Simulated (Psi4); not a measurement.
Run report: C2H6AlB, interaction calculation (part 1 of 2)

C2H6AlB, SMILES B.[H][Al]([H])[C]#C, computed with SAPT0/6-31+G*, RHF (Psi4 1.11).

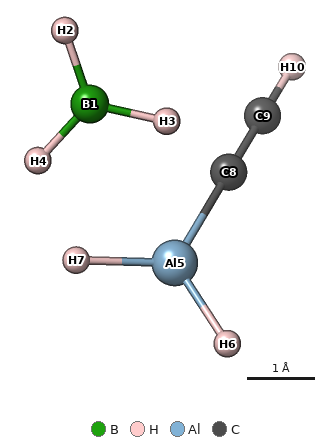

Figure 1. The structure (ball-and-stick view, seen at a tilt; atoms are numbered from 1 in the order of the input). Sticks mark near contacts. Bond lengths as drawn: Al–C 1.94 Å, Al–H 1.55 Å, B–H 1.19 Å, C–C 1.21 Å and C–H 1.06 Å.

The input (calc.in):
```
memory 1600 MB

molecule {
  0 1
  B      0.000030    -0.000030    -0.000050
  H      0.968320     0.396780     0.573850
  H     -0.290070    -1.156720     0.048050
  H     -0.678280     0.759980    -0.621850
  --
  0 1
  Al    -1.754040    -1.389490    -2.091620
  H     -3.099790    -2.151850    -1.990480
  H     -1.837210     0.127780    -1.782930
  C     -0.089260    -2.271310    -2.569640
  C      0.948030    -2.824320    -2.872110
  H      1.849600    -3.307470    -3.134530
  symmetry c1
  no_reorient
  no_com
}

set basis 6-31+G*
set reference rhf
set scf_type df
set freeze_core -2
set r_convergence 0.0001

energy("sapt0")
print_variables()
```

Launched with:
```bash
psi4 -n 1 calc.in calc.out
```

Log:
```
Psi4 1.11 release

   => Loading Basis Set <=

    Name: 6-31+G*
    Role: ORBITAL
    Keyword: BASIS

   => Loading Basis Set <=

    Name: 6-31+G*
    Role: ORBITAL
    Keyword: BASIS

  //>>>>>>>>>>>>>>>>>>>>>>>>>>>>>>>>>>>//
  //              Dimer HF             //
  //<<<<<<<<<<<<<<<<<<<<<<<<<<<<<<<<<<<//

   => Loading Basis Set <=

    Name: 6-31+G*
    Role: ORBITAL
    Keyword: BASIS

         ---------------------------------------------------------
                                   SCF
                              RHF Reference
                        1 Threads,   1525 MiB Core
         ---------------------------------------------------------

  ==> Geometry <==

    Molecular point group: c1
    Full point group: C1

    Geometry (in Angstrom), charge = 0, multiplicity = 1:

       Center              X                  Y                   Z               Mass
    ------------   -----------------  -----------------  -----------------  -----------------
         B            0.000030000000    -0.000030000000    -0.000050000000    11.009305360000
         H            0.968320000000     0.396780000000     0.573850000000     1.007825032230
         H           -0.290070000000    -1.156720000000     0.048050000000     1.007825032230
         H           -0.678280000000     0.759980000000    -0.621850000000     1.007825032230
         AL          -1.754040000000    -1.389490000000    -2.091620000000    26.981538530000
         H           -3.099790000000    -2.151850000000    -1.990480000000     1.007825032230
         H           -1.837210000000     0.127780000000    -1.782930000000     1.007825032230
         C           -0.089260000000    -2.271310000000    -2.569640000000    12.000000000000
         C            0.948030000000    -2.824320000000    -2.872110000000    12.000000000000
         H            1.849600000000    -3.307470000000    -3.134530000000     1.007825032230

  Running in c1 symmetry.

  Rotational constants: A =      0.16133  B =      0.03053  C =      0.02592 [cm^-1]
  Rotational constants: A =   4836.56583  B =    915.20053  C =    777.08020 [MHz]
  Nuclear repulsion =  111.246926757135881

  Charge       = 0
  Multiplicity = 1
  Electrons    = 36
  Nalpha       = 18
  Nbeta        = 18

  ==> Algorithm <==

  SCF Algorithm Type is DF.
  DIIS enabled.
  MOM disabled.
  Fractional occupation disabled.
  Guess Type is SAD.
  Energy threshold   = 1.00e-08
  Density threshold  = 1.00e-08
  Integral threshold = 1.00e-12

  ==> Primary Basis <==

  Basis Set: 6-31+G*
    Blend: 6-31+G*
    Number of shells: 46
    Number of basis functions: 92
    Number of Cartesian functions: 92
    Spherical Harmonics?: false
    Max angular momentum: 2

   => Loading Basis Set <=

    Name: (6-31+G* AUX)
    Role: JKFIT
    Keyword: DF_BASIS_SCF

  ==> Integral Setup <==

  DFHelper Memory: AOs need 0.042 GiB; user supplied 1.118 GiB.
  SCF_SUBTYPE=INCORE selected. In-core MEM_DF algorithm will be used.
  Using in-core AOs.

  ==> MemDFJK: Density-Fitted J/K Matrices <==

    J tasked:                   Yes
    K tasked:                   Yes
    wK tasked:                   No
    Memory [MiB]:              1144
    Algorithm:                 Core
    Schwarz Cutoff:           1E-12
    Mask sparsity (%):       0.7561
    Fitting Condition:        1E-10

   => Auxiliary Basis Set <=

  Basis Set: (6-31+G* AUX)
    Blend: HEAVY-AUG-CC-PVDZ-JKFIT
    Number of shells: 178
    Number of basis functions: 603
    Number of Cartesian functions: 603
    Spherical Harmonics?: false
    Max angular momentum: 3

  Minimum eigenvalue in the overlap matrix is 8.6855586551E-06.
  Reciprocal condition number of the overlap matrix is 9.8713746429E-07.
    Using symmetric orthogonalization.

  ==> Pre-Iterations <==

  SCF Guess: Superposition of Atomic Densities via on-the-fly atomic UHF (no occupation information).

   -------------------------
    Irrep   Nso     Nmo
   -------------------------
     A         92      92
   -------------------------
    Total      92      92
   -------------------------

  ==> Iterations <==

                           Total Energy        Delta E     RMS |[F,P]|

   @DF-RHF iter SAD:  -343.92786428499863   -3.43928e+02   0.00000e+00
   @DF-RHF iter   1:  -345.61134329297278   -1.68348e+00   3.85256e-03 ADIIS/DIIS
   @DF-RHF iter   2:  -345.67429287608712   -6.29496e-02   1.92637e-03 ADIIS/DIIS
   @DF-RHF iter   3:  -345.69108659931192   -1.67937e-02   4.53211e-04 ADIIS/DIIS
   @DF-RHF iter   4:  -345.69216524554258   -1.07865e-03   1.55728e-04 ADIIS/DIIS
   @DF-RHF iter   5:  -345.69232609947971   -1.60854e-04   1.69048e-05 DIIS
   @DF-RHF iter   6:  -345.69233110807022   -5.00859e-06   4.58985e-06 DIIS
   @DF-RHF iter   7:  -345.69233160337421   -4.95304e-07   1.76918e-06 DIIS
   @DF-RHF iter   8:  -345.69233170091917   -9.75450e-08   6.75193e-07 DIIS
   @DF-RHF iter   9:  -345.69233171645203   -1.55329e-08   2.53288e-07 DIIS
   @DF-RHF iter  10:  -345.69233171864397   -2.19194e-09   8.78576e-08 DIIS
   @DF-RHF iter  11:  -345.69233171890335   -2.59377e-10   2.59508e-08 DIIS
   @DF-RHF iter  12:  -345.69233171892353   -2.01794e-11   4.61966e-09 DIIS
  Energy and wave function converged.

  ==> Post-Iterations <==

    Orbital Energies [Eh]
    ---------------------

    Doubly Occupied:

       1A    -58.472322     2A    -11.247148     3A    -11.219919
       4A     -7.619573     5A     -4.895897     6A     -3.211349
       7A     -3.208288     8A     -3.207832     9A     -1.016881
      10A     -0.743498    11A     -0.723973    12A     -0.608830
      13A     -0.531926    14A     -0.514664    15A     -0.480103
      16A     -0.418626    17A     -0.399337    18A     -0.389385

    Virtual:

      19A      0.032858    20A      0.042103    21A      0.058508
      22A      0.078063    23A      0.079770    24A      0.087656
      25A      0.089953    26A      0.102008    27A      0.106737
      28A      0.111664    29A      0.142418    30A      0.146836
      31A      0.157963    32A      0.161870    33A      0.184556
      34A      0.199877    35A      0.207063    36A      0.226095
      37A      0.247641    38A      0.251679    39A      0.272256
      40A      0.284772    41A      0.324928    42A      0.340668
      43A      0.358525    44A      0.361202    45A      0.385201
      46A      0.452305    47A      0.472542    48A      0.518834
      49A      0.529612    50A      0.626175    51A      0.670428
      52A      0.725956    53A      0.748225    54A      0.767492
      55A      0.786212    56A      0.805373    57A      0.855141
      58A      0.910512    59A      0.927442    60A      0.931368
      61A      0.963464    62A      1.052063    63A      1.071334
      64A      1.108079    65A      1.196251    66A      1.209922
      67A      1.215398    68A      1.224831    69A      1.324959
      70A      1.373089    71A      1.486749    72A      1.502197
      73A      1.529447    74A      1.614340    75A      1.822315
      76A      1.822939    77A      1.824683    78A      1.847308
      79A      1.863121    80A      1.886613    81A      2.078172
      82A      2.088490    83A      2.246422    84A      2.247898
      85A      2.439604    86A      2.825124    87A      2.852453
      88A      2.861095    89A      3.554551    90A      3.787585
      91A      4.676571    92A      4.771034

    Final Occupation by Irrep:
              A
    DOCC [    18 ]
    NA   [    18 ]
    NB   [    18 ]

  @DF-RHF Final Energy:  -345.69233171892353

   => Energetics <=

    Nuclear Repulsion Energy =            111.2469267571358813
    One-Electron Energy =                -696.0594156051517984
    Two-Electron Energy =                 239.1201571290924335
    Total Energy =                       -345.6923317189235263

Computation Completed

Properties will be evaluated at   0.000000,   0.000000,   0.000000 [a0]

Properties computed using the SCF density matrix

 Multipole Moments:

 ------------------------------------------------------------------------------------
     Multipole            Electronic (a.u.)      Nuclear  (a.u.)        Total (a.u.)
 ------------------------------------------------------------------------------------

 L = 1.  Multiply by 2.5417464519 to convert [e a0] to [Debye]
 Dipole X            :         39.4893589          -39.1875908            0.3017681
 Dipole Y            :        102.0110984         -101.9862513            0.0248470
 Dipole Z            :        126.2067447         -126.1386520            0.0680928
 Magnitude           :                                                    0.3103514

 ------------------------------------------------------------------------------------

	total time  =          2 seconds =       0.03 minutes

  //>>>>>>>>>>>>>>>>>>>>>>>>>>>>>>>>>>>//
  //            Monomer A HF           //
  //<<<<<<<<<<<<<<<<<<<<<<<<<<<<<<<<<<<//

  ==> Geometry <==

    Molecular point group: c1
    Full point group: C1

    Geometry (in Angstrom), charge = 0, multiplicity = 1:

       Center              X                  Y                   Z               Mass
    ------------   -----------------  -----------------  -----------------  -----------------
         B            0.000030000000    -0.000030000000    -0.000050000000    11.009305360000
         H            0.968320000000     0.396780000000     0.573850000000     1.007825032230
         H           -0.290070000000    -1.156720000000     0.048050000000     1.007825032230
         H           -0.678280000000     0.759980000000    -0.621850000000     1.007825032230
      Gh(AL)         -1.754040000000    -1.389490000000    -2.091620000000    26.981538530000
      Gh(H)          -3.099790000000    -2.151850000000    -1.990480000000     1.007825032230
      Gh(H)          -1.837210000000     0.127780000000    -1.782930000000     1.007825032230
      Gh(C)          -0.089260000000    -2.271310000000    -2.569640000000    12.000000000000
      Gh(C)           0.948030000000    -2.824320000000    -2.872110000000    12.000000000000
      Gh(H)           1.849600000000    -3.307470000000    -3.134530000000     1.007825032230

  Running in c1 symmetry.

  Rotational constants: A =      0.16133  B =      0.03053  C =      0.02592 [cm^-1]
  Rotational constants: A =   4836.56583  B =    915.20053  C =    777.08020 [MHz]
  Nuclear repulsion =    7.418843265874995

  Charge       = 0
  Multiplicity = 1
  Electrons    = 8
  Nalpha       = 4
  Nbeta        = 4

  ==> Iterations <==

                           Total Energy        Delta E     RMS |[F,P]|

   @DF-RHF iter SAD:   -25.63895539839512   -2.56390e+01   0.00000e+00
   @DF-RHF iter   1:   -26.38685890144203   -7.47904e-01   6.93187e-04 ADIIS/DIIS
   @DF-RHF iter   2:   -26.39045742996356   -3.59853e-03   1.61127e-04 ADIIS/DIIS
   @DF-RHF iter   3:   -26.39071815190223   -2.60722e-04   3.17682e-05 DIIS
   @DF-RHF iter   4:   -26.39073114715086   -1.29952e-05   5.25059e-06 DIIS
   @DF-RHF iter   5:   -26.39073149030990   -3.43159e-07   3.88227e-07 DIIS
   @DF-RHF iter   6:   -26.39073149223506   -1.92516e-09   3.57631e-08 DIIS
   @DF-RHF iter   7:   -26.39073149224913   -1.40687e-11   2.91905e-09 DIIS
  Energy and wave function converged.

  ==> Post-Iterations <==

    Final Occupation by Irrep:
              A
    DOCC [     4 ]
    NA   [     4 ]
    NB   [     4 ]

  @DF-RHF Final Energy:   -26.39073149224913

   => Energetics <=

    Nuclear Repulsion Energy =              7.4188432658749948
    One-Electron Energy =                 -48.9902251759208411
    Two-Electron Energy =                  15.1806504177967145
    Total Energy =                        -26.3907314922491310

Computation Completed

Properties will be evaluated at   0.000000,   0.000000,   0.000000 [a0]

Properties computed using the SCF density matrix

 Multipole Moments:

 ------------------------------------------------------------------------------------
     Multipole            Electronic (a.u.)      Nuclear  (a.u.)        Total (a.u.)
 ------------------------------------------------------------------------------------

 L = 1.  Multiply by 2.5417464519 to convert [e a0] to [Debye]
 Dipole X            :         -0.0019214            0.0002268           -0.0016946
 Dipole Y            :          0.0000010           -0.0002079           -0.0002068
 Dipole Z            :          0.0015488           -0.0003779            0.0011708
 Magnitude           :                                                    0.0020701

 ------------------------------------------------------------------------------------

	total time  =          1 seconds =       0.02 minutes

  //>>>>>>>>>>>>>>>>>>>>>>>>>>>>>>>>>>>//
  //            Monomer B HF           //
  //<<<<<<<<<<<<<<<<<<<<<<<<<<<<<<<<<<<//

  ==> Geometry <==

    Molecular point group: c1
    Full point group: C1

    Geometry (in Angstrom), charge = 0, multiplicity = 1:
```

Run time: the Psi4 run behind this (10 atoms in its input) needed 9 s of wall time on one thread of AMD EPYC 7R43 (Zen 3). The host was shared, so the time is rough.
